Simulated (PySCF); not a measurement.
Consider C$_{3}$H$_{7}$BrSi$_{2}$ (SMILES C#C[C@H]([SiH3])[SiH2]Br).

The calculation's input:

```
{"job": {"xc": "wB97X-D", "basis": "pcSseg-1", "solvent": "acetonitrile", "kind": "nmr", "pop": true}, "charge": 0, "multiplicity": 1}
C      0.657234     2.550546     0.084008
C      0.406202     1.415575    -0.206267
C      0.117324     0.038217    -0.507931
Si    -1.754679    -0.297366    -0.218766
Si     1.287193    -1.054145     0.513731
Br     0.997583    -3.153447    -0.158467
H      0.867931     3.552419     0.310724
H      0.326664    -0.130652    -1.570965
H     -2.034861    -0.048566     1.196541
H     -2.502123     0.628144    -1.067592
H     -2.033877    -1.686747    -0.575360
H      2.690137    -0.763981     0.248589
H      0.970885    -1.049512     1.934025
```

Command:

```sh
OMP_NUM_THREADS=1 python ens_run.py task.json out
```

Geometry: GFN2-xTB.

Level of theory: wB97X-D/pcSseg-1, SCF density, in a acetonitrile solvent model, non-relativistic (PySCF).

**What can the converged electron density and electron localisation function tell about the bonding?**

C–C (1.20 Å): ρ at the midpoint is about 2.8 e/Å³; the ELF peaks at about 0.85 between the atoms; a multiple bond.
C–Si (1.92 Å): the density is about 0.86 e/Å³ at the midpoint; the ELF peaks at about 0.95 between the atoms (localised, covalent bonding).
C–H (1.05 Å): ρ is about 2.1 e/Å³ halfway; the ELF climbs to about 1 towards the hydrogen, as it does in any bond to H: an ordinary covalent bond to hydrogen.
Si–H (1.46 Å): ρ at the midpoint is about 0.82 e/Å³; the ELF climbs to about 1 towards the hydrogen.

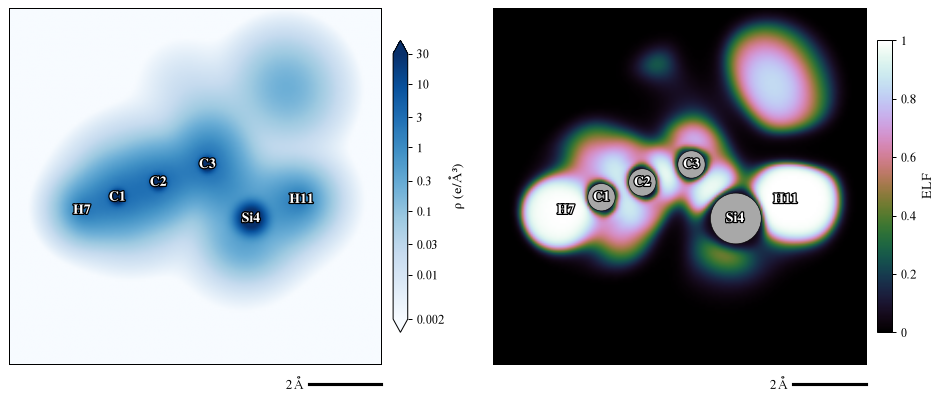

Computed electron density and electron localisation function on the plane of atoms C2, C3 and Si4, in this order. Grey discs cover the atomic cores in the ELF map. 

Timing: the wB97X-D/pcSseg-1 NMR shielding run behind this (13 atoms in its input) took 39 s (wall time) on one thread of Arm Neoverse V1, with a peak memory of 0.94 GiB. The host was shared, so the time is rough.
